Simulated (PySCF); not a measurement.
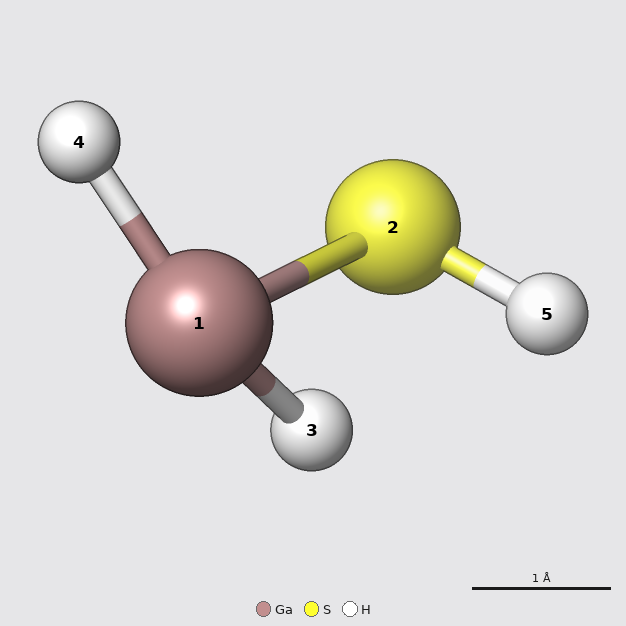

The view is orthographic, and the bar gives the scale. The computed structure is the end point of a PBE0-D4/def2-TZVP saddle-point search.

Write Cartesian coordinates in Å in the frame of the picture: x to the right, y up, z towards the viewer, origin at the mean of the atomic positions.

```xyz
5
GaH3S
Ga  -0.77  -0.26   0.94
S    0.63   0.44  -1.09
H    0.04  -1.04  -0.26
H   -1.65   1.05   1.09
H    1.75  -0.19  -0.69
```

The calculation behind this (5 atoms in its input) took 17 s of wall time on 4 threads of Arm Neoverse V2. The host was shared, so the time is rough.
